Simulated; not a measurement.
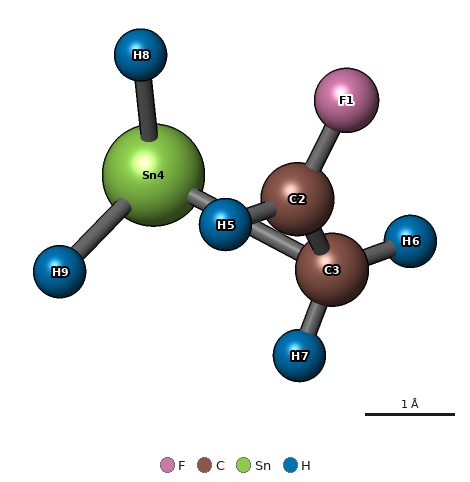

*The structure (ball-and-stick view, seen at a tilt; atoms are numbered from 1 in the order of the input). Sticks mark near contacts.*

# Run report: C2H5FSn, single-point calculation

- system: C2H5FSn, multiplicity 3
- method: UKS SPW92/def2-TZVPP

The geometry comes from this level: PBE0-D4/def2-TZVP.

**Input file**
```yaml
crystal:
  periodic: [true, true, true]
  atoms:
    - {symbol: F, position_ang: [-1.610825, -0.789585, 0.840996]}
    - {symbol: C, position_ang: [-0.576392, -0.045332, 0.795835]}
    - {symbol: C, position_ang: [-0.460716, 1.040294, 0.020318]}
    - {symbol: Sn, position_ang: [0.899429, -0.530450, -1.570998]}
    - {symbol: H, position_ang: [0.213161, -0.341992, 1.480754]}
    - {symbol: H, position_ang: [-1.331716, 1.335361, -0.640453]}
    - {symbol: H, position_ang: [0.328704, 1.713440, 0.098889]}
    - {symbol: H, position_ang: [0.294505, -2.002741, -0.781253]}
    - {symbol: H, position_ang: [2.254239, -0.350170, -0.339921]}
basis:
  gaussian: {orbitals: def2-TZVPP}
magnetization: {spin_polarized: true, initial_magnetization: 2}
hamiltonian: {xc: {name: SPW92}}
```

Machine: 4 threads of Arm Neoverse V2, 23 GiB of memory available, shared host.

Command:
```bash
dft run in.yaml --threads 4 --pin off --events-out ev --progress --plain --max-ram 10444MiB
```

**What the program printed**
```
Error: YAML parse error: error: line 2 column 3: crystal: missing field `lattice` (a structure is typed as `lattice` and `atoms`, a molecule's as `atoms` in Å alone, or read from a run's directory, `checkpoint`)
 --> <input>:2:3
  |
1 | crystal:
2 |   periodic: [true, true, true]
  |   ^ crystal: missing field `lattice` (a structure is typed as `lattice` and `atoms`, a molecule's as `atoms` in Å alone, or read from a run's directory, `checkpoint`)
3 |   atoms:
4 |     - {symbol: F, position_ang: [-1.610825, -0.789585, 0.840996]}
  |
```

**What the run reported**

- outcome: refused by the program

**What went wrong**

A setting was made wrong on purpose: periodic. The program refused the input: “YAML parse error: error: line 2 column 3: crystal: missing field `lattice` (a structure is typed as `lattice` and `atoms`, a molecule's as `atoms` in Å alone, or read from a run's directory, `checkpoint`) --> <input>:2:3 | 1 | crystal: 2 | periodic: [true, true, true] | ^ crystal: missing field `lattice` (a structure …”

The run behind this (9 atoms in its input) lasted 0.05 s of wall time on 4 threads of Arm Neoverse V2. The machine was shared with other jobs. The program was a development build.
